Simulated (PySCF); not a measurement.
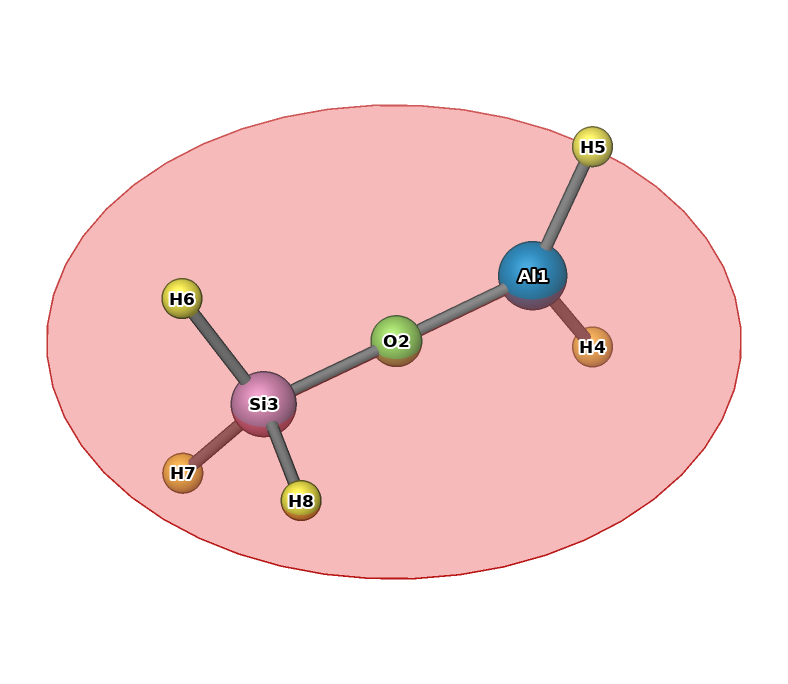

A disc through the centre of mass is drawn in. Distant atoms are faded towards the background colour. The geometry was computed by an optimisation with PBE0-D3(BJ)/def2-SVP. No frequency run is at hand to confirm it as a minimum.

Q: Is the plane of the disc a mirror plane of the structure?

A: Yes. The reflection leaves Al1, O2, Si3, H8 in place and moves H4 ↔ H5; H6 ↔ H7. The point group is Cs.

Time and hardware: the PBE0-D3(BJ)/def2-SVP geometry optimisation behind this (8 atoms in its input) took 5.1 s of wall time on one thread (processor not recorded).
